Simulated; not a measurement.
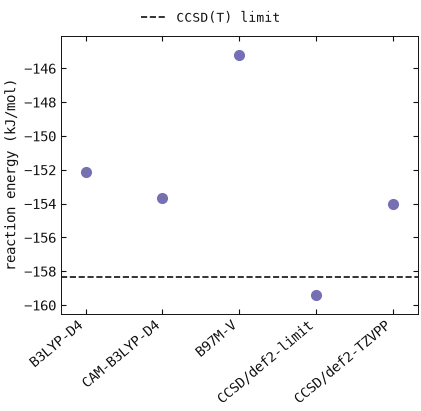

Electronic reaction energy of AlSiH₅O ([OH][AlH][SiH3]) + HI (I) → AlH₂OI ([OH][AlH][I]) + SiH₄ ([SiH4]) (SMILES in brackets) at several levels (functionals in def2-TZVPP unless a basis is named), isolated molecules at PBE0-D4 triple-zeta geometries, minima by their frequencies, no zero-point or thermal terms. The line is frozen-core CCSD(T) at the basis limit (MP2 extrapolated from triple and quadruple zeta, plus CCSD(T) less MP2 in a smaller set). The distance of CCSD/def2-TZVPP to the limit includes basis error. Core potentials past Kr. The limit lies 5.4 kJ/mol from CCSD(T)/def2-TZVPP, so the line itself is uncertain by a part of that.

> Which level comes closest to the line (CCSD(T) limit), and which misses most?

Closest CCSD/def2-limit (−159.4 kJ/mol), against −158.4 kJ/mol; farthest B97M-V (−145.2 kJ/mol).

> What do zero-point energy and temperature add?

Zero-point change 6.8 kJ/mol; at 298.15 K and 1 bar the CCSD(T) limit plus thermal terms gives an enthalpy of reaction of −153.9 and a free energy of −146.8 kJ/mol (harmonic PBE0-D4 modes, ideal gas).

Caveats: outer-core shells are correlated without core-valence functions, which makes the correlated values less sure; spin-orbit coupling is left out, and with I it can shift these values.
